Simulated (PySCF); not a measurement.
# CHFO: excited-state calculation

- system: CHFO (formyl fluoride)
- method: TDDFT PBE0/def2-SVPD, vertical, gas phase, core orbitals frozen in the response (PySCF 2.14.0)

The geometry comes from this level: GFN2-xTB, MD frame at 250 fs, 300 K. It belongs to a series of runs on one base structure; here: MD frame at 250 fs, 300 K.

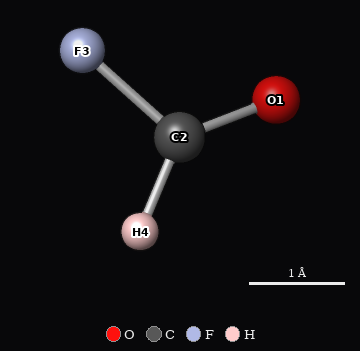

*The input geometry (ball-and-stick view, seen at a tilt; atoms are numbered from 1 in the order of the input).*

Bond lengths as drawn: C–F 1.37 Å, C–H 1.09 Å and C–O 1.15 Å.

## Input
```
{"job": {"kind": "uv", "xc": "PBE0", "basis": "def2-SVPD", "nstates": 5, "ntriplets": 0}, "charge": 0, "multiplicity": 1}
O     -1.011300    -0.931300     0.819100
C     -0.272700    -0.067600     0.626100
F      0.114400     0.088700    -0.679400
H      0.073600     0.794100     1.203900
```

The first line tells a small driver script what to run in PySCF; the rest is the geometry in Å.

Machine: 1 CPU thread, shared host.

Launch command:
```bash
OMP_NUM_THREADS=1 python <driver script> task.json out
```

## The program's output
```
coarse grid: 3880 points
cycle   1  E = -213.2374283376  dE =  4.879e-01  |g| = 7.956e-01  |ddm| = 2.242e+00
cycle   2  E = -212.8868222384  dE =  3.506e-01  |g| = 1.586e+00  |ddm| = 1.580e+00
cycle   3  E = -213.3550540668  dE = -4.682e-01  |g| = 1.820e-01  |ddm| = 1.138e+00
cycle   4  E = -213.3601017450  dE = -5.048e-03  |g| = 6.702e-02  |ddm| = 1.458e-01
cycle   5  E = -213.3608432541  dE = -7.415e-04  |g| = 5.761e-03  |ddm| = 3.983e-02
cycle   6  E = -213.3608495082  dE = -6.254e-06  |g| = 1.191e-03  |ddm| = 4.651e-03
final grid: 39392 points
cycle   7  E = -213.3964290177  dE =  1.429e-06  |g| = 1.060e-02  |ddm| = 2.333e-02
cycle   8  E = -213.3963729819  dE =  5.604e-05  |g| = 2.036e-02  |ddm| = 1.986e-02
cycle   9  E = -213.3964492492  dE = -7.627e-05  |g| = 1.447e-03  |ddm| = 1.337e-02
cycle  10  E = -213.3964495979  dE = -3.487e-07  |g| = 1.370e-04  |ddm| = 8.873e-04
cycle  11  E = -213.3964496013  dE = -3.376e-09  |g| = 2.822e-05  |ddm| = 1.331e-04
cycle  12  E = -213.3964496015  dE = -1.522e-10  |g| = 9.765e-06  |ddm| = 3.293e-05
```

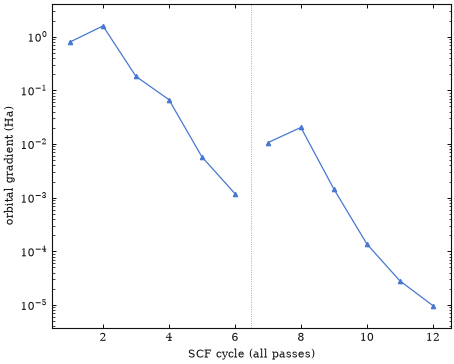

*Convergence of the self-consistent field: orbital gradient against the SCF cycle. The dotted line marks the change from a coarse to the final integration grid.*

The first 6 cycles use a coarse grid, the final grid takes over at cycle 7, and the field converges after 12 cycles in all.

```
converged SCF energy = -213.3964496015

Static polarisability (au): isotropic 17.572, principal 13.078 17.808 21.830

Singlet excitations
state   eV       nm        f      main configurations
  1   6.0320    205.5   0.00197   H->L 0.99
  2   8.6143    143.9   0.00081   H-2->L 0.96
  3   9.1286    135.8   0.03183   H-1->L 0.72, H->L+1 0.11
  4   9.3603    132.5   0.08110   H->L+1 0.87
  5  10.2686    120.7   0.11315   H->L+2 0.87, H->L+3 0.08
```

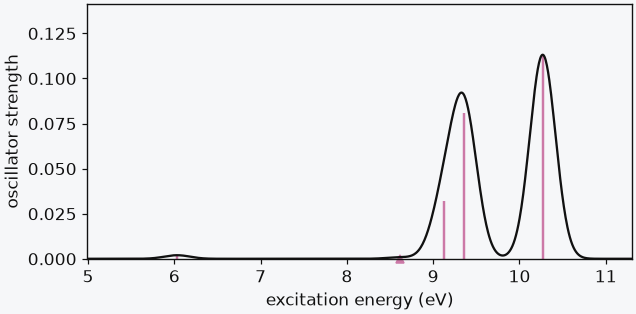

*Computed excitations as sticks (degenerate states added up, dark ones marked on the axis), with a Gaussian envelope of 0.35 eV full width at half maximum, scaled to the tallest.*

Of the 5 states the lowest lies at 6.03 eV (f = 0.002); the strongest line is at 10.27 eV, or 121 nm (f = 0.113).

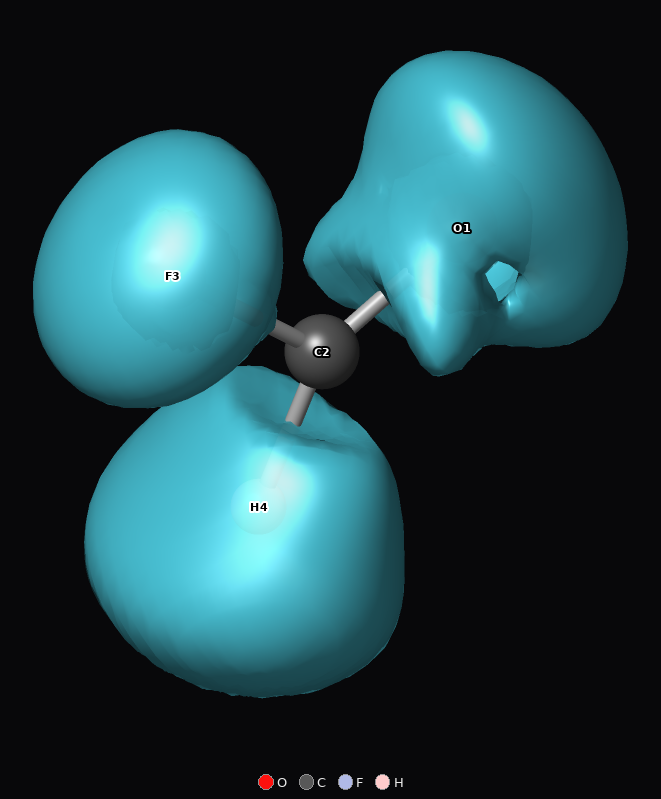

*Isosurface of the electron localisation function at 0.75 (cyan), seen at a tilt. Only the valence region is drawn (cores and ρ < 0.01 e/Å³ removed).*

Along the contacts the grid gives the following. C–O (1.15 Å): the ELF peaks at about 0.85 between the atoms; a double or triple bond.

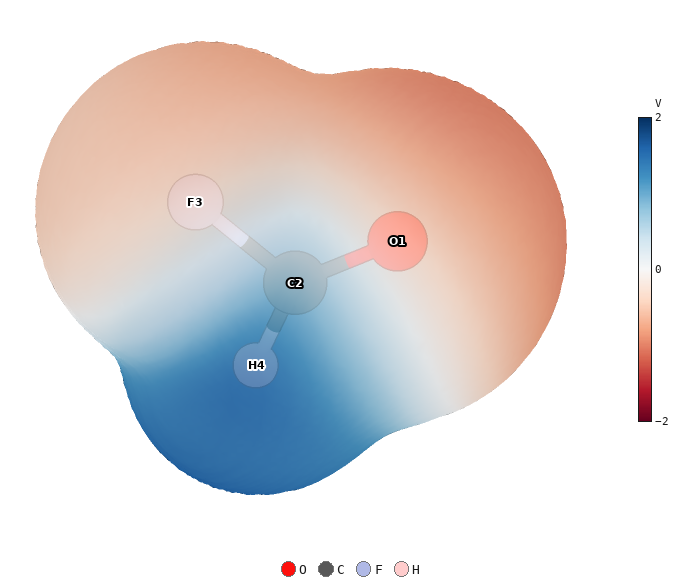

*The molecular electrostatic potential painted on the density surface at 0.001 e/bohr³, seen at a tilt; red is negative and blue positive.*

Its dipole moment is 2.31 D.

## Summary

| quantity | value |
| --- | --- |
| outcome | converged |
| total energy | −213.396450 hartree |
| HOMO | −9.78 eV |
| LUMO | −1.20 eV |
| dipole moment | 2.31 D |
| mean polarisability | 17.57 a.u. |
| lowest excitation | 6.03 eV |
| wall time | 9.4 s |
| peak memory | 0.32 GiB |

Hardware used: one thread of Intel Xeon at 2.5 GHz. The machine was shared with other jobs.
